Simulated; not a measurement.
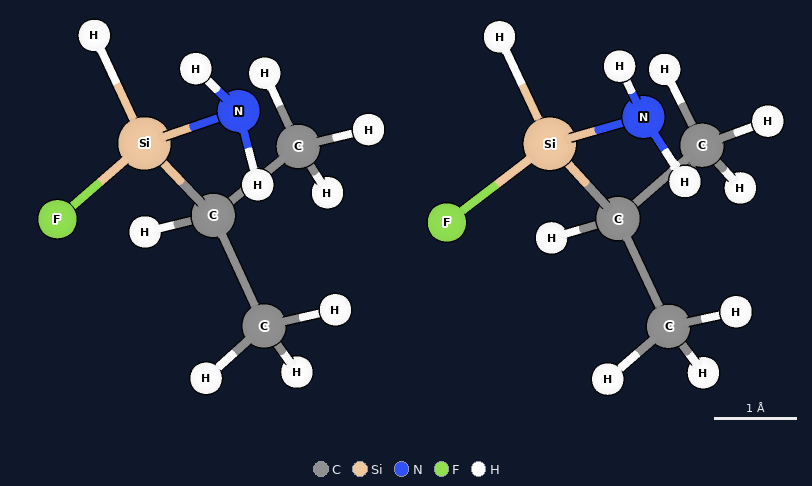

Two geometries of C$_{3}$H$_{10}$FNSi, drawn at one scale. One is the start of a relaxation, the other its converged end. A ball-and-stick model, seen from a free direction.

Computed with RKS PBE0-D4/cc-pVDZ. Set-up: no spin polarisation; force threshold 0.015 eV/Å; at most 40 steps.

Which one is relaxed?

The right one is the relaxed one. The run was meant to prepare an end point of a later path (torsion) calculation, from a guessed geometry; whether the relaxed structure still is that end point isn't judged here. The F atom moves most after the best rigid fit: 0.31 Å. Largest moves by element: F 0.31 Å, H 0.27 Å, C 0.09 Å, N 0.08 Å, Si 0.01 Å. Near-neighbour distances that change, for instance: F–Si 1.594 → 1.662 Å, C–H 1.036 → 1.102 Å, C–Si 1.837 → 1.880 Å, C–H 1.059 → 1.101 Å. Among the angles between lasting bonds that change: Si–N–H 105.7° → 117.7°, Si–N–H 107.2° → 117.5°, N–Si–F 103.0° → 112.8°. The energy falls by 12.7 kcal/mol in 8 accepted moves (9 points after the start). The largest force component goes from 3.1 to 0.0062 eV/Å. The line search rejected the trial step at point 3 of the run, counted from 0.

Cost: the PBE0-D4/cc-pVDZ relaxation behind this (16 atoms in its input) needed 46 s on 2 threads of Intel Xeon Platinum 8488C (Sapphire Rapids), with a peak memory of 0.41 GiB. Launch command: `dft run input.yaml --threads 2 --pin off --max-ram 3072MiB --backend cpu --events-out ev --progress --plain --runs-dir out`. The host was shared, so the time is rough. The program was a development build.
